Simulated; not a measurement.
## Electronic structure of BFH4OSi (SMILES O[SiH2]BF) in real space

```xyz
8

O     0.4933    1.6247   -0.3684
Si   -0.2626    0.1633   -0.5485
B    -1.4204    0.0815   -2.2395
F    -1.8225   -1.0999   -2.6697
H    -0.0331    2.4004   -0.2410
H    -1.1306   -0.1279    0.6187
H     0.8074   -0.8472   -0.6023
H    -1.7901    1.0258   -2.8718
```

Method: RHF/6-31G*.

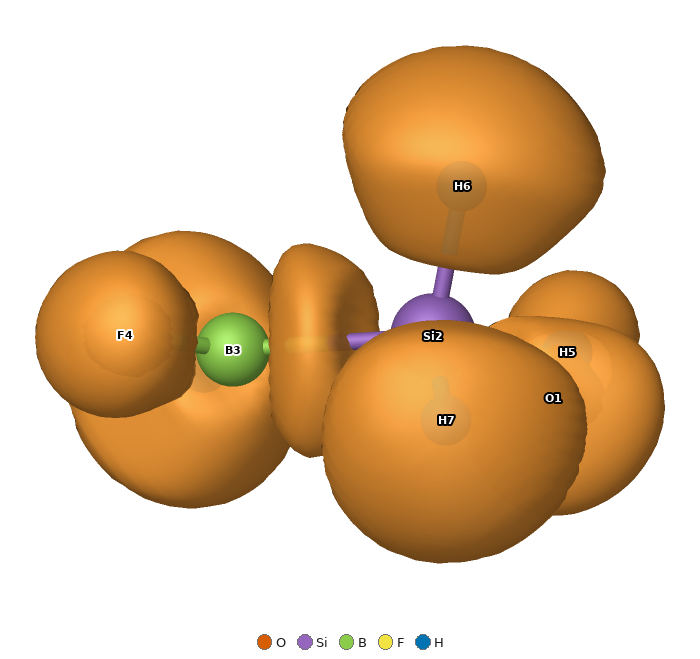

Figure 1. Isosurface of the electron localisation function at 0.75 (orange), seen from one side. Core shells and regions of very low density are left out.

Describe the localisation domains.

Answer. The surface consists of one region between bonded B–Si atoms (shared pairs), three regions around hydrogen nuclei, one region on F in which the atom's valence shell and bonds are merged and one joined region spread over several atoms (H, O), in which their bonds and any lone pairs are merged. Profiles from the grid: B–F (1.32 Å): the ELF peaks at about 0.90 between the atoms (a polar covalent bond). Si–O (1.66 Å): the ELF peaks at about 0.85 between the atoms, as expected for a polar covalent bond.

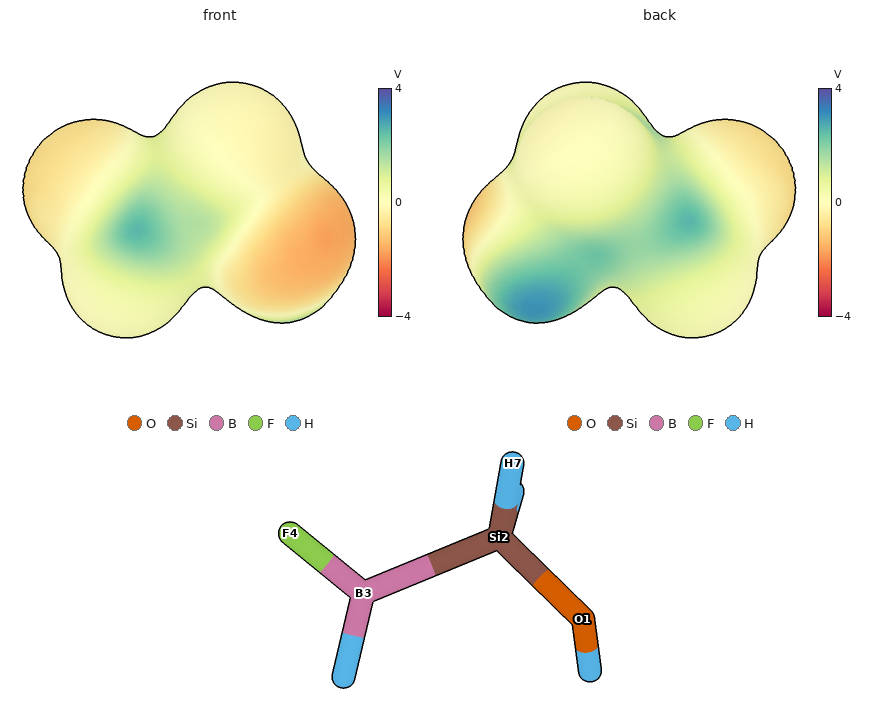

Figure 2. The molecular electrostatic potential painted on the density surface at 0.002 e/bohr³, seen from the front and from behind; red is negative and blue positive. The bare structure is drawn below in the same view.

Which sites attract a positive test charge, and which a negative one?

Answer. A positive charge is drawn to the negative regions and a negative charge to the positive ones. The most negative region (about −1.7 V) lies over O1, the most positive (about +2.9 V) over H5. O1 is a likely acceptor of a hydrogen bond.

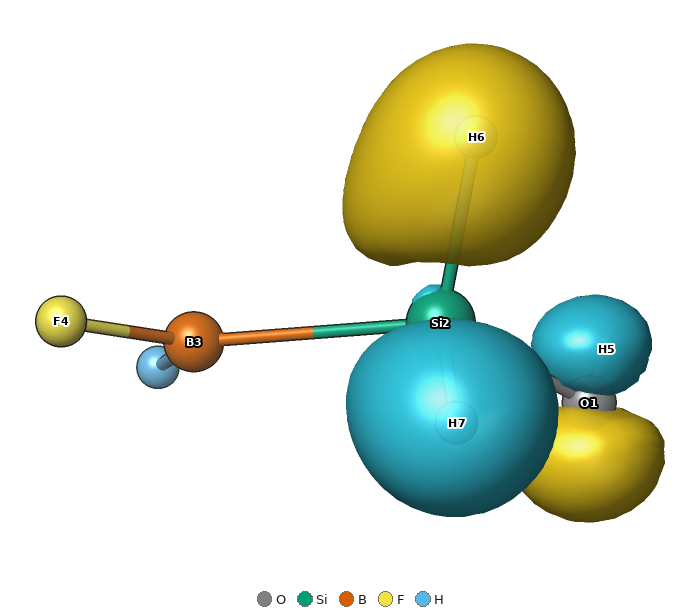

Figure 3. The HOMO−1 at ±0.2 Å⁻³ᐟ² (yellow and cyan are the two phases), seen from one side.

What is the character of this orbital?

Answer. It lies mainly on Si2 (about 35 %), H6 (about 25 %), H7 (about 20 %) and O1 (about 15 %). Its energy is −12.74 eV.

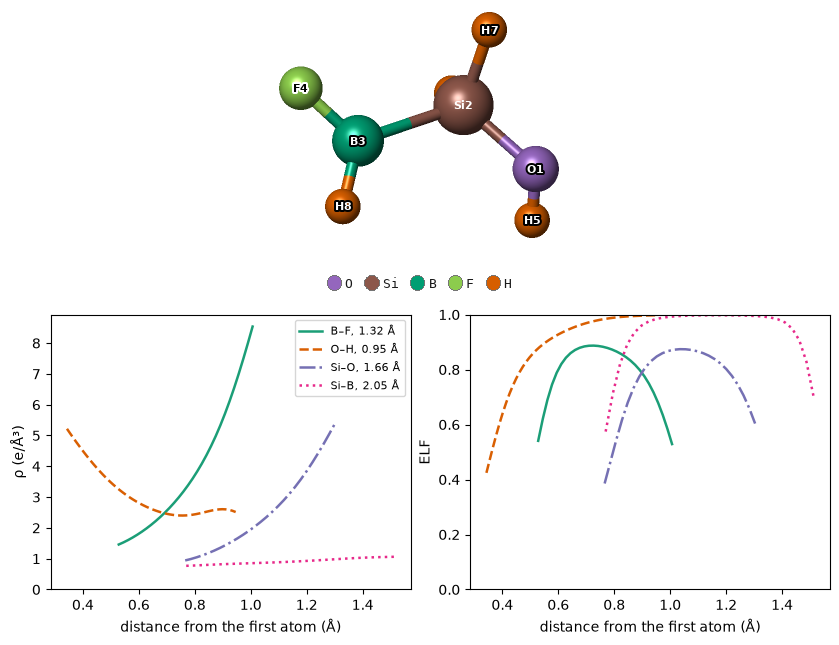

Figure 4. Total electron density and electron localisation function along straight lines between neighbouring atoms. The curves leave out the atomic cores. The structure is drawn too.

What can be read from the curves?

Answer. B–F (1.32 Å): ρ at the midpoint is about 2.2 e/Å³; the ELF peaks at about 0.90 between the atoms; a polar covalent bond.
O–H (0.95 Å): ρ at the midpoint is about 3.7 e/Å³; the ELF climbs to about 1 towards the hydrogen, as it does in any bond to H; a covalent bond by its length.
Si–O (1.66 Å): the density is about 1.1 e/Å³ at the midpoint; the ELF peaks at about 0.85 between the atoms; a polar covalent bond.
Si–B (2.05 Å): ρ at the midpoint is about 0.86 e/Å³; the ELF peaks at about 1 between the atoms, as expected for a covalent bond.

Cost: the run behind this (8 atoms in its input) took 22 s of wall time on one thread of Arm Neoverse V2, with a peak memory of 0.15 GiB. Launch command: `dft run input.yaml --threads 1 --pin off --max-ram 2048MiB --backend cpu --events-out ev --progress --plain --runs-dir out`. The host was shared, and the program was a development build.
